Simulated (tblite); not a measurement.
# Run report: C13H16Si, geometry relaxation

System: C13H16Si, SMILES C[Si](C)(C)c1cccc2ccccc12.
Method: GFN2-xTB geometry optimisation, gas phase (tblite 0.8.0).

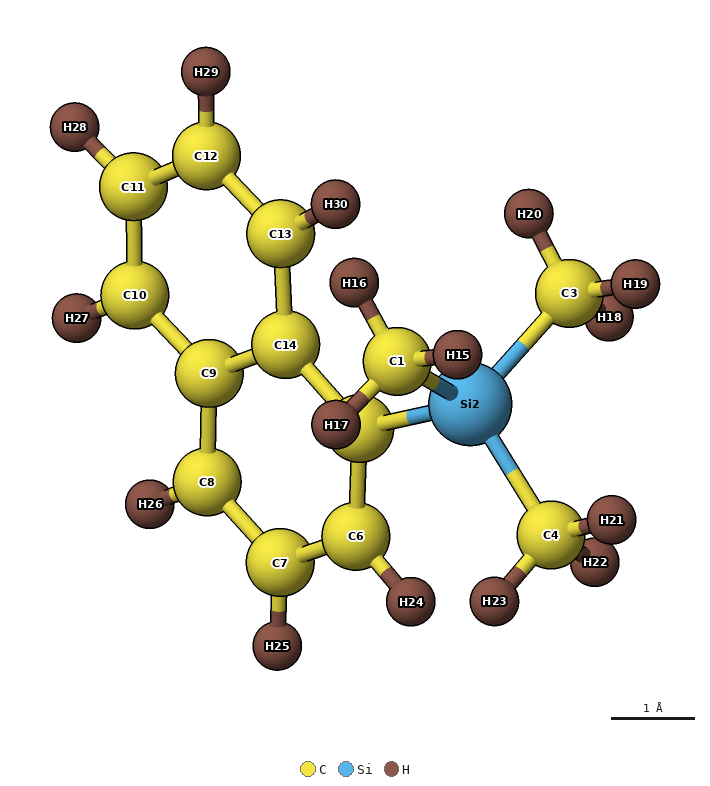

**Figure 1.** The structure as given in the input (ball-and-stick view, seen at a tilt; atoms are numbered from 1 in the order of the input). Bond lengths as drawn: C–C 1.39 to 1.44 Å, C–H 1.07 to 1.11 Å and C–Si 1.88 to 1.95 Å.

### Key numbers

```json
{"quantity": "outcome", "value": "converged"}
{"quantity": "total energy", "value": "−1025.6285 eV"}
{"quantity": "hardware", "value": "1 CPU thread, shared host"}
{"quantity": "wall time", "value": "1.3 s"}
{"quantity": "peak memory", "value": "1 GiB"}
```

### Input
```
{"job": {"xc": "GFN2-xTB", "basis": "xTB", "kind": "relax"}, "charge": 0, "multiplicity": 1}
C     -2.243200    -1.033100     1.262400
Si    -1.860300    -0.305300    -0.435400
C     -1.747900    -1.665200    -1.723000
C     -3.261700     0.863400    -0.913000
C     -0.164000     0.642100    -0.339600
C     -0.201300     2.024000    -0.646800
C      0.961900     2.797100    -0.618800
C      2.182200     2.209600    -0.285400
C      2.262300     0.836400     0.013200
C      3.504700     0.287100     0.340100
C      3.641600    -1.063800     0.641600
C      2.522200    -1.881900     0.632300
C      1.269100    -1.341800     0.320500
C      1.094400     0.026600    -0.012100
H     -3.242000    -1.494000     1.253700
H     -1.524300    -1.784900     1.575100
H     -2.259900    -0.239900     2.026500
H     -1.481200    -1.245600    -2.697200
H     -2.728600    -2.151400    -1.828900
H     -1.015900    -2.423400    -1.456200
H     -4.210200     0.313900    -0.940800
H     -3.082300     1.300500    -1.887500
H     -3.359400     1.668500    -0.158200
H     -1.130700     2.522200    -0.905000
H      0.917400     3.859400    -0.843300
H      3.058300     2.826200    -0.267700
H      4.399800     0.919300     0.351000
H      4.619600    -1.469600     0.894800
H      2.620100    -2.934200     0.867400
H      0.441000    -2.033600     0.325500
```

The first line tells a small driver script what to run in tblite; the rest is the geometry in Å.

Run as:
```bash
OMP_NUM_THREADS=1 python <driver script> task.json out
```

### The program's output
```
step      E/eV     max force
  0   -1025.39273    1.644
  1   -1025.51946    0.687
  2   -1025.54737    0.468
  3   -1025.56892    0.296
  4   -1025.58651    0.387
  5   -1025.59631    0.279
  6   -1025.60319    0.162
  7   -1025.60904    0.188
  8   -1025.61347    0.162
  9   -1025.61565    0.110
 10   -1025.61677    0.066
 11   -1025.61769    0.074
 12   -1025.61886    0.083
 13   -1025.62038    0.103
 14   -1025.62198    0.095
 15   -1025.62325    0.075
 16   -1025.62415    0.057
 17   -1025.62493    0.056
 18   -1025.62572    0.058
 19   -1025.62639    0.053
 20   -1025.62680    0.036
 21   -1025.62680    0.036
 22   -1025.62695    0.033
 23   -1025.62722    0.028
 24   -1025.62729    0.022
 25   -1025.62743    0.023
 26   -1025.62751    0.024
 27   -1025.62763    0.030
 28   -1025.62771    0.022
 29   -1025.62777    0.018
 30   -1025.62780    0.013
 31   -1025.62784    0.016
 32   -1025.62788    0.013
 33   -1025.62792    0.012
 34   -1025.62797    0.014
 35   -1025.62803    0.018
 36   -1025.62809    0.020
 37   -1025.62815    0.018
 38   -1025.62819    0.020
 39   -1025.62824    0.017
 40   -1025.62829    0.018
 41   -1025.62835    0.016
 42   -1025.62839    0.013
 43   -1025.62842    0.010
 44   -1025.62844    0.010
 45   -1025.62845    0.007
 46   -1025.62846    0.005
 47   -1025.62847    0.004
 48   -1025.62847    0.004
 49   -1025.62848    0.005
 50   -1025.62848    0.006
 51   -1025.62849    0.006
 52   -1025.62850    0.005
 53   -1025.62850    0.006
 54   -1025.62851    0.007
 55   -1025.62851    0.006
 56   -1025.62852    0.005
 57   -1025.62852    0.006
 58   -1025.62853    0.005
 59   -1025.62853    0.005
 60   -1025.62854    0.004
```

### Trajectory as extended XYZ (Å, eV, eV/Å), 3 of the 12 frames kept, from step=0 to step=60
```
30
Properties=species:S:1:pos:R:3:forces:R:3 step=0 energy=-1025.39273
C    -2.2432   -1.0331    1.2624   -0.5290   0.0600   0.6240
Si   -1.8603   -0.3053   -0.4354    1.1980   0.5070   0.3420
C    -1.7479   -1.6652   -1.7230   -0.3180  -0.4100  -0.5730
C    -3.2617    0.8634   -0.9130   -0.3830   0.3440   0.4980
C    -0.1640    0.6421   -0.3396   -0.3570   0.8130  -0.3520
C    -0.2013    2.0240   -0.6468    0.3610  -1.3560   0.3710
C     0.9619    2.7971   -0.6188    0.9560  -0.4530   0.3100
C     2.1822    2.2096   -0.2854   -1.4780   0.5870  -0.4150
C     2.2623    0.8364    0.0132    0.0440   0.4680  -0.0780
C     3.5047    0.2871    0.3401    0.9240  -1.0670   0.3200
C     3.6416   -1.0638    0.6416    0.3980   1.0410  -0.1020
C     2.5222   -1.8819    0.6323   -1.2920   0.4760  -0.2980
C     1.2691   -1.3418    0.3205    0.7930  -0.3450   0.0840
C     1.0944    0.0266   -0.0121   -0.5160  -0.0650   0.0600
H    -3.2420   -1.4940    1.2537    0.3970   0.1020   0.1010
H    -1.5243   -1.7849    1.5751   -0.1010   0.0710   0.0180
H    -2.2599   -0.2399    2.0265    0.0290  -0.4010  -0.2580
H    -1.4812   -1.2456   -2.6972   -0.0110  -0.2360   0.1840
H    -2.7286   -2.1514   -1.8289    0.4180   0.0560  -0.0430
H    -1.0159   -2.4234   -1.4562   -0.1040   0.0440  -0.1560
H    -4.2102    0.3139   -0.9408    0.2500   0.2850  -0.0480
H    -3.0823    1.3005   -1.8875   -0.1500   0.1110   0.0060
H    -3.3594    1.6685   -0.1582   -0.0490  -0.4080  -0.5760
H    -1.1307    2.5222   -0.9050    0.1510  -0.3180   0.0920
H     0.9174    3.8594   -0.8433    0.0060  -0.2120   0.0240
H     3.0583    2.8262   -0.2677    0.3200   0.0330   0.0510
H     4.3998    0.9193    0.3510   -0.4590  -0.1750  -0.0210
H     4.6196   -1.4696    0.8948   -0.2430   0.1020  -0.0840
H     2.6201   -2.9342    0.8674   -0.0920   0.1080  -0.0260
H     0.4410   -2.0336    0.3255   -0.1630   0.2370  -0.0540
30
Properties=species:S:1:pos:R:3:forces:R:3 step=32 energy=-1025.62788
C    -2.2378   -1.0434    1.3034    0.0020  -0.0020  -0.0020
Si   -1.7900   -0.3236   -0.4099    0.0090   0.0080   0.0060
C    -1.7325   -1.6903   -1.7446    0.0020  -0.0020   0.0010
C    -3.2132    0.8525   -0.8935   -0.0020   0.0000  -0.0010
C    -0.1533    0.6522   -0.3455   -0.0020   0.0010   0.0000
C    -0.1780    1.9974   -0.6344   -0.0080   0.0050  -0.0030
C     0.9744    2.7934   -0.6113   -0.0040   0.0010   0.0010
C     2.1808    2.2402   -0.2936    0.0050  -0.0030  -0.0020
C     2.2722    0.8672    0.0110    0.0000  -0.0070   0.0060
C     3.5121    0.2806    0.3403    0.0060   0.0000  -0.0020
C     3.6049   -1.0489    0.6361   -0.0090  -0.0080   0.0020
C     2.4515   -1.8467    0.6143   -0.0030  -0.0050  -0.0010
C     1.2367   -1.3043    0.2989   -0.0010  -0.0010   0.0020
C     1.0988    0.0642   -0.0133   -0.0040  -0.0010  -0.0030
H    -3.2235   -1.4989    1.2775    0.0020  -0.0020   0.0080
H    -1.5369   -1.8006    1.6386    0.0040   0.0030   0.0020
H    -2.2577   -0.2626    2.0582    0.0040  -0.0060   0.0010
H    -1.4699   -1.2754   -2.7132    0.0040  -0.0020  -0.0030
H    -2.7045   -2.1646   -1.8443   -0.0010  -0.0070  -0.0050
H    -1.0112   -2.4685   -1.5195    0.0070  -0.0020   0.0000
H    -4.1536    0.3113   -0.9331   -0.0030  -0.0030   0.0000
H    -3.0560    1.2972   -1.8711    0.0000   0.0030  -0.0020
H    -3.3346    1.6569   -0.1748    0.0000   0.0030   0.0000
H    -1.1143    2.4684   -0.8900   -0.0050   0.0080  -0.0020
H     0.8978    3.8455   -0.8465   -0.0020   0.0030  -0.0010
H     3.0802    2.8393   -0.2706    0.0030   0.0100  -0.0020
H     4.3906    0.9105    0.3523    0.0100  -0.0010   0.0030
H     4.5579   -1.4921    0.8872   -0.0120   0.0030  -0.0030
H     2.5321   -2.8983    0.8498   -0.0050  -0.0040   0.0010
H     0.3590   -1.9301    0.2867    0.0030   0.0080  -0.0020
30
Properties=species:S:1:pos:R:3:forces:R:3 step=60 energy=-1025.62854
C    -2.2240   -1.0439    1.3058   -0.0010   0.0000   0.0010
Si   -1.7906   -0.3204   -0.4100   -0.0020  -0.0030   0.0000
C    -1.7200   -1.6897   -1.7423    0.0000   0.0000  -0.0010
C    -3.2182    0.8499   -0.8944    0.0000  -0.0010   0.0000
C    -0.1576    0.6601   -0.3474    0.0000   0.0000   0.0010
C    -0.1800    2.0054   -0.6356    0.0000   0.0000   0.0000
C     0.9752    2.7974   -0.6122    0.0010   0.0000   0.0010
C     2.1806    2.2410   -0.2948    0.0010   0.0000  -0.0010
C     2.2690    0.8676    0.0103    0.0000   0.0000   0.0010
C     3.5063    0.2752    0.3405    0.0000   0.0000  -0.0010
C     3.5921   -1.0551    0.6360    0.0010   0.0020   0.0000
C     2.4363   -1.8488    0.6127    0.0020   0.0000   0.0000
C     1.2248   -1.3004    0.2962    0.0010  -0.0010   0.0010
C     1.0928    0.0688   -0.0152    0.0010  -0.0010  -0.0010
H    -3.2070   -1.5056    1.2892    0.0000   0.0000   0.0010
H    -1.5156   -1.7969    1.6348    0.0000   0.0010   0.0010
H    -2.2411   -0.2646    2.0622    0.0000   0.0010   0.0000
H    -1.4544   -1.2753   -2.7106    0.0000   0.0010   0.0000
H    -2.6875   -2.1719   -1.8469    0.0000   0.0000  -0.0010
H    -0.9937   -2.4621   -1.5121    0.0000   0.0000  -0.0020
H    -4.1569    0.3056   -0.9342    0.0000   0.0000   0.0000
H    -3.0614    1.2948   -1.8722   -0.0010   0.0000   0.0010
H    -3.3420    1.6547   -0.1765   -0.0010  -0.0010  -0.0010
H    -1.1154    2.4792   -0.8905   -0.0010   0.0020  -0.0010
H     0.9013    3.8499   -0.8472    0.0010   0.0000   0.0000
H     3.0806    2.8396   -0.2726    0.0010  -0.0010   0.0010
H     4.3887    0.8999    0.3542   -0.0010   0.0000   0.0000
H     4.5428   -1.5022    0.8878    0.0000  -0.0010   0.0000
H     2.5117   -2.9009    0.8478   -0.0010   0.0000  -0.0010
H     0.3452   -1.9227    0.2823   -0.0020   0.0020  -0.0010
```

Hardware: one thread of AMD EPYC 7B13. The machine was shared with other jobs.
